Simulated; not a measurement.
Run report: SnPt, single-point calculation

- system: SnPt (P6₃/mmc, 4 atoms in the cell)
- method: DFT, PBE, all-electron LAPW, scalar-relativistic, no spin polarisation

It belongs to a series of runs on one base structure; here: reactant 2, LAPW. Figures and captions count atoms from 1; the log counts them from 0 in places.

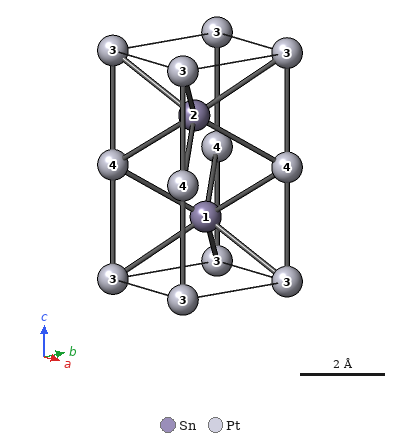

The structure as given in the input (ball-and-stick view of the cell of the calculation, seen slightly off an axis; atoms are numbered from 1 in the order of the input).

### Input file
```yaml
crystal:
  lattice:
    - [4.1865934148, 0.0, 0.0]
    - [-2.0932967074, 3.6256962525, 0.0]
    - [0.0, 0.0, 5.5072928036]
  atoms:
    - { symbol: Sn, position: [0.3333333333, 0.6666666667, 0.25] }
    - { symbol: Sn, position: [0.6666666667, 0.3333333333, 0.75] }
    - { symbol: Pt, position: [0.0, 0.0, 0.0] }
    - { symbol: Pt, position: [0.0, 0.0, 0.5] }
kpoints:
  mp_grid: { grid: [9, 9, 6] }
scf:
  occupations: { method: fermi_dirac, width: 0.05 }
hamiltonian:
  xc: pbe
  pseudopotentials: { kind: all_electron, lapw: { basis_error: 0.0005 } }
output:
  forces: true
  stress: true
  eigenvalues: true
```

Machine: 2 threads of AMD EPYC (Zen 5), 32 GiB of memory available, shared host.

Run as:
```bash
dft run input.yaml --threads 2 --pin off --max-ram 5120MiB --backend cpu --events-out ev --progress --plain --runs-dir out
```

### What the program printed
```
LAPW: plane waves up to 8.803 Å⁻¹, error target 5.0e-4 eV per atom; small_component_spin mean_spin; Sn in spheres of 1.377 Å, 22 of its electrons in bands, Dirac shells []; Pt in spheres of 1.377 Å, 42 of its electrons in bands, Dirac shells [] (how accurate: hamiltonian.pseudopotentials.lapw.basis_error, Limitations)
Engine: dft, x86_64-unknown-linux-gnu
Pseudopotentials: kind: all_electron
Pseudopotential: Sn, LAPW, valence charge 22, lapw/all_electron/scalar/gaussian/Sn, Koelling and Harmon's equation, gaussian nucleus
Pseudopotential: Pt, LAPW, valence charge 42, lapw/all_electron/scalar/gaussian/Pt, Koelling and Harmon's equation, gaussian nucleus
Functional definition: PBE
  parameter kappa = 0.804
  parameter beta = 0.06672455060314922
  exchange = pbe_x(kappa = kappa, mu = beta*pi^2/3)
  correlation = pbe_c(beta = beta)
Crystal: 4 atoms, lattice volume = 83.597 Å³
Basis set: ecut = 295.2714187506681 eV, 957 PW (Γ), exchange–correlation at level 2
Bands: 77, of which v1, the nominal top of the filled ones, is band 64 counted from 1 (63 counted from 0)
Symmetry: 24 space group operations
Space group: P63/mmc (ITA 194), of the structure as read, at distance tolerance 4.4e-5 Å
k-points: 48 of 486
Non-local potential: Sn, projectors of the file, none
Non-local potential: Pt, projectors of the file, none
Initial density: superposition of atomic densities (chi_scale 0.1, normalization cell, long waves kept (reshape's long-wave potential 0.00 eV rms))
Initial wavefunctions: plane waves of lowest kinetic energy (no species holds an atomic orbital)
Functional: x = pbe(κ = 0.804, μ = 0.2195149727645171), c = pbe(β = 0.06672455060314922)
iter 1 solved again at ethr=2.05e-4 eV; its pass at ethr=1.00e-1 eV (dr2=2.62e-1 eV) is discarded
SCF iter   1: F=—  HF=-1338096.341535 eV  |F-HF|=—  |Δ(HF+E_count)|=         —  Δρ=2.30e-2  dr2=2.63e-1  ethr=2.05e-4  ⟨swp⟩=2.8  Hψ=23750  notcnv=0
preconditioner: auto → LDOS  [metal: Δε(μ)=0.083 eV  Ē_g=18.125 eV  σ=0.050 eV  W_gap=0.38  n_scr=34 (ndim 8)  ℏωp=28.1 eV  f_vac=0.076  D(μ)=1.40/eV (n_scr^D=8)  β→1.0]
SCF iter   2: F=—  HF=-1338096.253783 eV  |F-HF|=—  |Δ(HF+E_count)|=   8.78e-2  Δρ=9.00e-3  dr2=1.08e-1  ethr=2.05e-4  ⟨swp⟩=3.0  Hψ=11669  notcnv=0
iter 3 solved again at ethr=3.07e-6 eV; its pass at ethr=8.45e-5 eV (dr2=3.93e-3 eV) is discarded
SCF iter   3: F=—  HF=-1338095.811103 eV  |F-HF|=—  |Δ(HF+E_count)|=   4.43e-1  Δρ=2.87e-3  dr2=3.92e-3  ethr=3.07e-6  ⟨swp⟩=2.0  Hψ=18807  notcnv=0
SCF iter   4: F=—  HF=-1338095.793287 eV  |F-HF|=—  |Δ(HF+E_count)|=         —  Δρ=1.00e-3  dr2=5.13e-4  ethr=3.07e-6  ⟨swp⟩=2.0  Hψ=10576  notcnv=0
the basis was enlarged: its passes take 1.1 MiB over the memory plan, 2 of 2 planned eigensolver slots
SCF iter   5: F=—  HF=-1338095.793151 eV  |F-HF|=—  |Δ(HF+E_count)|=   1.36e-4  Δρ=2.52e-4  dr2=3.80e-5  ethr=4.01e-7  ⟨swp⟩=2.6  Hψ=10630  notcnv=0
SCF iter   6: F=—  HF=-1338095.793196 eV  |F-HF|=—  |Δ(HF+E_count)|=   4.48e-5  Δρ=5.74e-5  dr2=3.42e-6  ethr=2.96e-8  ⟨swp⟩=3.0  Hψ=10957  notcnv=0
SCF iter   7: F=—  HF=-1338095.793191 eV  |F-HF|=—  |Δ(HF+E_count)|=   4.77e-6  Δρ=1.74e-5  dr2=1.64e-7  ethr=2.67e-9  ⟨swp⟩=3.0  Hψ=10720  notcnv=0
SCF iter   8: F=-1338095.793191 eV  HF=-1338095.793191 eV  |F-HF|=6.05e-9  |Δ(HF+E_count)|=   2.58e-7  Δρ=3.05e-6  dr2=4.64e-9  ethr=1.28e-10  ⟨swp⟩=3.0  Hψ=11167  notcnv=0
SCF 1 converged in 8 iterations: F = -1338095.793191 eV  dr2 = 4.64e-9
```

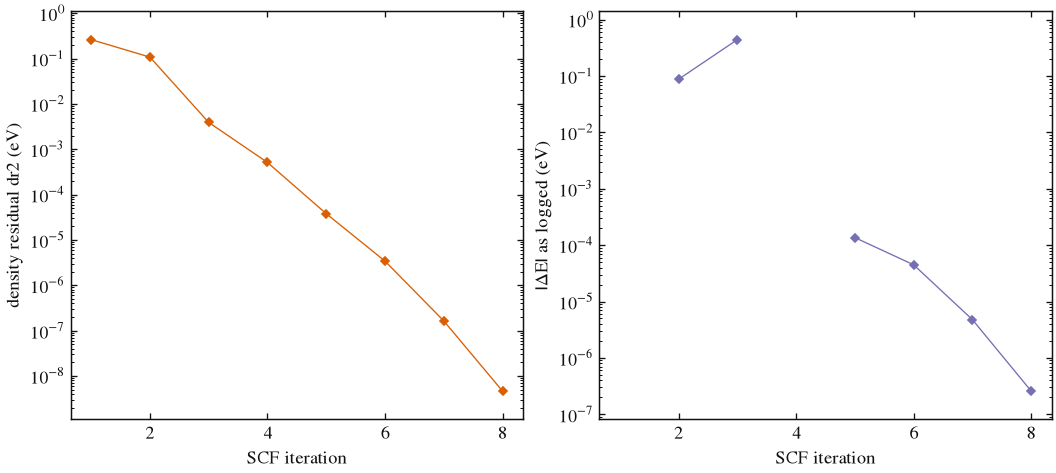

Convergence of the self-consistent field: density residual dr2 and size of the energy change against the SCF iteration. The residual falls at every step.

```
SCF converged after 8 iterations
Free energy (F): -1338095.793191 eV
Harris-Foulkes:  -1338095.793191 eV  (|F-HF|=6.05e-9)
Internal energy: -1338095.781758 eV  (E = F + TS)
E sigma→0 (E₀):  -1338095.787475 eV
Entropy (-TS):   -0.011433 eV (-2.858 meV/atom)
Fermi energy:    19.241678 eV
--- Per-component energies (eV) ---
  E_band       = -8589.050299
  E_kinetic    = 1491344.659025
  E_xc         = -28385.925820
  E_electrostatic = -2801054.514962  (all electrons and nuclei)
  E_smearing   = -0.011433  (= −TS)
  E_closure    = 0.000000  (closes the sum)
  E_atoms      = -1338073.656354  (free atoms, spherical and without spin; not in F)
  Σ components = -1338095.793191   (vs F -1338095.793191, Δ=0.00e0)
  Basis errors (estimates in eV, not in F): energy 1.5e-4 per atom: plane waves 1.3e-4 (7.2e-5 summed), levels above the bands 1.4e-101, relativity 2.2e-8, radial functions 1.9e-5, core shells 1.3e-7; eigenvalues (radial functions only) 1.1e-6; not estimated: angular momenta, meshes, grids; target (lapw.basis_error) 5.0e-4; muffin-tin radii Sn 1.377 Å, Pt 1.377 Å
--- Forces (eV/Å), atoms counted from 1 ---
  atom   1  Sn    -0.00000000    -0.00000000     0.00000000
  atom   2  Sn     0.00000000     0.00000000    -0.00000000
  atom   3  Pt    -0.00000000     0.00000000     0.00000000
  atom   4  Pt    -0.00000000     0.00000000    -0.00000000
  max |Σ_I F_I| component: 2.89e-30 eV/Å
--- Stress (GPa, compression-positive) ---
       -0.013908       0.000000       0.000000
        0.000000      -0.013908       0.000000
        0.000000       0.000000      -0.011612
  P = ⅓ Tr σ = -0.0131 GPa (-0.131 kbar)
--- Band table (eV; the first three rows and the last of 48) ---
  k-point 0: bands = ["-284.0473", "-284.0473", "-284.0473", "-284.0473", "-284.0421", "-284.0421", "-284.0023", "-284.0023", "-284.0023", "-284.0023", "-110.1989", "-110.1988", "-79.2473", "-79.2348", "-66.0049", "-66.0043", "-65.9771", "-65.9771", "-65.9769", "-65.9769", "-47.8006", "-47.7989", "-47.7701", "-47.7701", "-47.7690", "-47.7690", "-47.7679", "-47.7679", "-47.7454", "-47.7447", "-47.7447", "-47.7443", "-47.7443", "-47.7442", "-33.6974", "-33.4580", "-33.4580", "-33.4320", "-33.4320", "-33.4252", "-2.2805", "-2.2805", "-2.2360", "-2.2303", "-2.2303", "-2.2204", "-2.2169", "-2.2169", "-2.2003", "-2.2003", "8.2849", "12.9836", "13.4335", "13.8727", "14.1896", "14.1896", "15.3228", "15.3228", "16.2024", "16.2024", "17.4533", "17.4533", "20.4637", "20.9748", "20.9748", "22.9899", "23.9340", "24.2841", "24.2841", "24.5503", "25.8767", "25.8767", "27.9488", "27.9488", "28.0098", "29.5224", "30.3087"]
  k-point 1: bands = ["-284.0473", "-284.0473", "-284.0473", "-284.0473", "-284.0421", "-284.0421", "-284.0023", "-284.0023", "-284.0023", "-284.0023", "-110.1989", "-110.1988", "-79.2465", "-79.2357", "-66.0048", "-66.0043", "-65.9771", "-65.9771", "-65.9769", "-65.9769", "-47.8004", "-47.7990", "-47.7700", "-47.7700", "-47.7691", "-47.7691", "-47.7679", "-47.7679", "-47.7453", "-47.7447", "-47.7447", "-47.7444", "-47.7444", "-47.7443", "-33.6794", "-33.4563", "-33.4563", "-33.4437", "-33.4338", "-33.4338", "-2.2765", "-2.2765", "-2.2348", "-2.2323", "-2.2323", "-2.2212", "-2.2164", "-2.2164", "-2.2029", "-2.2029", "8.4421", "11.8370", "14.0696", "14.3043", "14.3043", "14.5771", "15.4113", "15.4113", "16.0555", "16.0555", "17.1641", "17.1641", "20.0028", "21.3723", "21.3723", "22.9598", "23.4293", "24.1884", "24.1884", "25.1086", "25.9198", "25.9198", "27.3285", "27.5794", "27.5794", "29.0183", "30.4590"]
  k-point 2: bands = ["-284.0473", "-284.0473", "-284.0473", "-284.0473", "-284.0421", "-284.0421", "-284.0023", "-284.0023", "-284.0023", "-284.0023", "-110.1988", "-110.1988", "-79.2442", "-79.2380", "-66.0047", "-66.0045", "-65.9771", "-65.9771", "-65.9770", "-65.9770", "-47.8001", "-47.7993", "-47.7698", "-47.7698", "-47.7693", "-47.7693", "-47.7679", "-47.7679", "-47.7451", "-47.7446", "-47.7446", "-47.7445", "-47.7444", "-47.7444", "-33.6302", "-33.4940", "-33.4516", "-33.4516", "-33.4385", "-33.4385", "-2.2658", "-2.2658", "-2.2393", "-2.2393", "-2.2315", "-2.2237", "-2.2151", "-2.2151", "-2.2082", "-2.2082", "8.9045", "10.6401", "14.6147", "14.6330", "14.6330", "15.4641", "15.6530", "15.6530", "15.6684", "15.6684", "16.5987", "16.5987", "19.5300", "21.5221", "22.2441", "22.2441", "23.8436", "23.8436", "24.3572", "25.5895", "26.0567", "26.0567", "26.5511", "26.8818", "26.8818", "27.1971", "31.9458"]
  k-point 47: bands = ["-284.0473", "-284.0473", "-284.0473", "-284.0473", "-284.0421", "-284.0421", "-284.0023", "-284.0023", "-284.0023", "-284.0023", "-110.1988", "-110.1988", "-79.2411", "-79.2411", "-66.0046", "-66.0046", "-65.9770", "-65.9770", "-65.9770", "-65.9770", "-47.7997", "-47.7997", "-47.7696", "-47.7696", "-47.7696", "-47.7696", "-47.7679", "-47.7679", "-47.7448", "-47.7448", "-47.7445", "-47.7445", "-47.7445", "-47.7445", "-33.5622", "-33.5622", "-33.4465", "-33.4465", "-33.4461", "-33.4461", "-2.2576", "-2.2576", "-2.2455", "-2.2455", "-2.2137", "-2.2137", "-2.2122", "-2.2122", "-2.1997", "-2.1997", "11.4359", "11.4359", "14.3524", "14.3524", "14.4619", "14.4619", "15.4437", "15.4437", "16.0527", "16.0527", "16.2018", "16.2018", "17.8339", "17.8339", "18.2562", "18.2562", "25.3898", "25.3898", "26.4450", "26.4450", "27.0715", "27.0715", "29.1357", "29.1357", "29.1409", "29.1409", "30.8652"]
```

### Summary

| quantity | value |
| --- | --- |
| outcome | converged |
| space group (tolerance 0.01 Å) | P6₃/mmc (194) |
| electrons in bands (core shells apart) | 128 |
| free energy | −1338095.7932 eV |
| Fermi energy | 19.242 eV |
| pressure | −0.01 GPa |
| largest force (length of the vector) | under 0.001 eV/Å |
| wall time | 16 s (CPU time 31 s) |
| peak memory | 0.95 GiB |

### Notes

Spin–orbit coupling is left out, which matters for Pt.
